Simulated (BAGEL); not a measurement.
**RI-MP2/def2-SVP (density fitting with qzvpp-jkfit) run of C4H4F+ (SMILES Cc1[cH+]c1F)**

Aim: the energy change on altering one bond length of C4H4F+ at RI-MP2/def2-SVP (density fitting with qzvpp-jkfit), from 2 runs. 

Program for the calculation: BAGEL 1.2.2.

1 further run of the same task is left out (set aside as unsound or not needed).

**1. The system as given**

C4H4F+ has 9 atoms, charge +1, and is taken as a singlet. As SMILES, `Cc1[cH+]c1F`. The coordinates come from a GFN2-xTB relaxation.

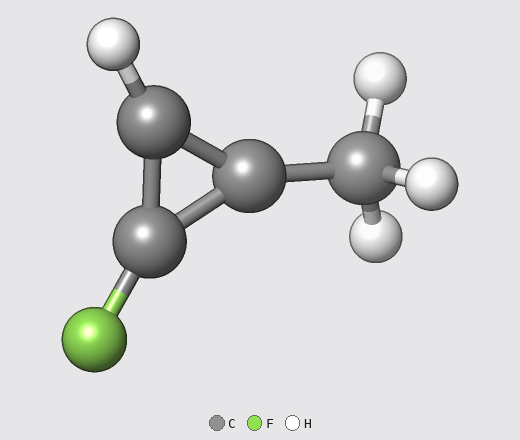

Viewed from a chosen angle; carbon grey, fluorine green, hydrogen white.

**2. A single-point energy at RI-MP2/def2-SVP (density fitting with qzvpp-jkfit)**

File input.json:

```json
{ "bagel" : [

{
  "title" : "molecule",
  "basis" : "svp",
  "df_basis" : "qzvpp-jkfit",
  "angstrom" : true,
  "geometry" : [
    { "atom" : "C", "xyz" : [   -0.840770,   -0.622320,   -0.835870 ] },
    { "atom" : "C", "xyz" : [    0.058970,    0.022870,    0.062520 ] },
    { "atom" : "C", "xyz" : [    0.540840,    0.235220,    1.362490 ] },
    { "atom" : "C", "xyz" : [    1.109770,    0.907920,    0.316920 ] },
    { "atom" : "F", "xyz" : [    1.972280,    1.731870,   -0.104190 ] },
    { "atom" : "H", "xyz" : [   -1.743260,   -0.001290,   -0.920930 ] },
    { "atom" : "H", "xyz" : [   -0.426060,   -0.703660,   -1.842110 ] },
    { "atom" : "H", "xyz" : [   -1.169070,   -1.589210,   -0.449960 ] },
    { "atom" : "H", "xyz" : [    0.497300,    0.018600,    2.411130 ] }
  ]
},
{
  "title" : "hf",
  "charge" : 1
},
{
  "title" : "mp2",
  "charge" : 1,
  "ncore" : 5
}

]}
```

Run with:

```sh
$ BAGEL_NUM_THREADS=1 BAGEL input.json > input.out
```

Output:

```text
* using 1 threads per process

  ===============================================================
  ===============================================================

  *** Geometry ***

  { "atom" : "C", "xyz" : [     -1.588825,     -1.176014,     -1.579565 ] },
  { "atom" : "C", "xyz" : [      0.111437,      0.043218,      0.118146 ] },
  { "atom" : "C", "xyz" : [      1.022039,      0.444501,      2.574733 ] },
  { "atom" : "C", "xyz" : [      2.097161,      1.715720,      0.598892 ] },
  { "atom" : "F", "xyz" : [      3.727069,      3.272760,     -0.196891 ] },
  { "atom" : "H", "xyz" : [     -3.294284,     -0.002438,     -1.740305 ] },
  { "atom" : "H", "xyz" : [     -0.805137,     -1.329725,     -3.481083 ] },
  { "atom" : "H", "xyz" : [     -2.209222,     -3.003172,     -0.850301 ] },
  { "atom" : "H", "xyz" : [      0.939761,      0.035149,      4.556375 ] },

  Number of auxiliary basis functions:      449

  Since a DF basis is specified, we compute 2- and 3-index integrals:
    o Being stored without compression. Storage requirement is 0.029 GB

  Number of basis functions:       90
  Number of electrons      :       37

    * METHOD: MOLECULE                             0.18

  *** RHF ***

  === Nuclear Repulsion ===
   152.8288977376

      * DIIS with orbital gradients will be used.

  === RHF iteration (svp) ===
      0       -252.55918076          0.01397822           0.05
      1       -252.66691779          0.00717538           0.05
      2       -252.69247884          0.00187241           0.05
      3       -252.69496880          0.00032483           0.05
      4       -252.69505903          0.00012114           0.05
      5       -252.69507191          0.00003720           0.05
      6       -252.69507354          0.00001609           0.05
      7       -252.69507379          0.00000459           0.05
      8       -252.69507382          0.00000198           0.05
      9       -252.69507382          0.00000094           0.05
     10       -252.69507382          0.00000032           0.05
     11       -252.69507382          0.00000012           0.05
     12       -252.69507382          0.00000005           0.05
     13       -252.69507382          0.00000002           0.05
     14       -252.69507382          0.00000001           0.05
    * SCF iteration converged.

    * Permanent dipole moment:
           (    0.771255,     0.718266,    -0.639591) a.u.

    * METHOD: HF                                   0.88

  *** RHF ***

  === Nuclear Repulsion ===
   152.8288977376

      * DIIS with orbital gradients will be used.

  === RHF iteration (svp) ===
      0       -252.69507382          0.00000000           0.05
    * SCF iteration converged.

    * Permanent dipole moment:
           (    0.771255,     0.718266,    -0.639591) a.u.

  === DF-MP2 calculation ===

    * freezing 5 orbitals
    * 3-index integral transformation done
    * assembly done

      MP2 correlation energy:   -0.6785784394      0.04

      MP2 total energy:       -253.3736522634

    * METHOD: MP2                                  0.16

  ===============================================================
```

It took 1.4 s on 1 thread of Arm Neoverse V2, shared host; peak memory 0.12 GiB.

**3. The distorted shape**

File calc.json:

```json
{ "bagel": [

{
  "title": "molecule",
  "basis": "svp",
  "df_basis": "qzvpp-jkfit",
  "angstrom": true,
  "geometry": [
    { "atom": "C", "xyz": [   -1.048134,   -0.581648,   -0.332728 ] },
    { "atom": "C", "xyz": [   -0.148394,    0.063542,    0.565662 ] },
    { "atom": "C", "xyz": [    0.333476,    0.275892,    1.865632 ] },
    { "atom": "C", "xyz": [    0.902406,    0.948592,    0.820062 ] },
    { "atom": "F", "xyz": [    1.764916,    1.772542,    0.398952 ] },
    { "atom": "H", "xyz": [   -1.950624,    0.039382,   -0.417788 ] },
    { "atom": "H", "xyz": [   -0.426060,   -0.703660,   -1.842110 ] },
    { "atom": "H", "xyz": [   -1.376434,   -1.548538,    0.053182 ] },
    { "atom": "H", "xyz": [    0.289936,    0.059272,    2.914272 ] }
  ]
},
{ "title": "hf", "charge": 1 },
{ "title": "mp2", "charge": 1, "ncore": 5 }

]}
```

Run with:

```sh
$ BAGEL_NUM_THREADS=1 BAGEL calc.json > calc.out
```

Output:

```text
* using 1 threads per process

  ===============================================================
  ===============================================================

  *** Geometry ***

  { "atom" : "C", "xyz" : [     -1.980686,     -1.099155,     -0.628765 ] },
  { "atom" : "C", "xyz" : [     -0.280424,      0.120077,      1.068946 ] },
  { "atom" : "C", "xyz" : [      0.630178,      0.521360,      3.525534 ] },
  { "atom" : "C", "xyz" : [      1.705300,      1.792579,      1.549693 ] },
  { "atom" : "F", "xyz" : [      3.335208,      3.349619,      0.753910 ] },
  { "atom" : "H", "xyz" : [     -3.686145,      0.074421,     -0.789505 ] },
  { "atom" : "H", "xyz" : [     -0.805137,     -1.329725,     -3.481083 ] },
  { "atom" : "H", "xyz" : [     -2.601083,     -2.926313,      0.100499 ] },
  { "atom" : "H", "xyz" : [      0.547900,      0.112008,      5.507176 ] },

  Number of auxiliary basis functions:      449

  Since a DF basis is specified, we compute 2- and 3-index integrals:
    o Being stored without compression. Storage requirement is 0.029 GB

  Number of basis functions:       90
  Number of electrons      :       37

    * METHOD: MOLECULE                             0.17

  *** RHF ***

  === Nuclear Repulsion ===
   151.2165177578

      * DIIS with orbital gradients will be used.

  === RHF iteration (svp) ===
      0       -252.47265664          0.01361736           0.05
      1       -252.57926045          0.00716560           0.05
      2       -252.60490389          0.00184757           0.05
      3       -252.60750279          0.00028172           0.05
      4       -252.60758339          0.00012220           0.05
      5       -252.60759638          0.00003514           0.05
      6       -252.60759794          0.00001457           0.05
      7       -252.60759813          0.00000451           0.05
      8       -252.60759816          0.00000211           0.05
      9       -252.60759817          0.00000094           0.05
     10       -252.60759817          0.00000035           0.05
     11       -252.60759817          0.00000015           0.05
     12       -252.60759817          0.00000005           0.05
     13       -252.60759817          0.00000003           0.05
     14       -252.60759817          0.00000001           0.05
    * SCF iteration converged.

    * Permanent dipole moment:
           (    0.756649,     0.721665,    -0.590568) a.u.

    * METHOD: HF                                   0.86

  *** RHF ***

  === Nuclear Repulsion ===
   151.2165177578

      * DIIS with orbital gradients will be used.

  === RHF iteration (svp) ===
      0       -252.60759817          0.00000000           0.05
    * SCF iteration converged.

    * Permanent dipole moment:
           (    0.756649,     0.721665,    -0.590568) a.u.

  === DF-MP2 calculation ===

    * freezing 5 orbitals
    * 3-index integral transformation done
    * assembly done

      MP2 correlation energy:   -0.6865082125      0.04

      MP2 total energy:       -253.2941063816

    * METHOD: MP2                                  0.16

  ===============================================================
```

Wall time 1.4 s (1 thread of Arm Neoverse V2, shared host); peak memory 0.12 GiB.

**4. Results**

Level: RI-MP2/def2-SVP (density fitting with qzvpp-jkfit), 5 core orbitals frozen.

| quantity | value |
| --- | --- |
| first shape: total energy | -253.37365 Eh |
| first shape: correlation energy (5 core orbitals frozen) | -678.6 mEh |
| distorted shape: total energy | -253.29411 Eh |
| distorted shape: correlation energy (5 core orbitals frozen) | -686.5 mEh |
| energy change with the C1–H7 bond stretched from 1.091 to 1.637 Å | 2.165 eV |

In words: With the C1–H7 bond stretched from 1.091 to 1.637 Å the energy rises by 2.16 eV (50 kcal/mol). The first shape isn't relaxed at this level, so the change isn't measured from a minimum.
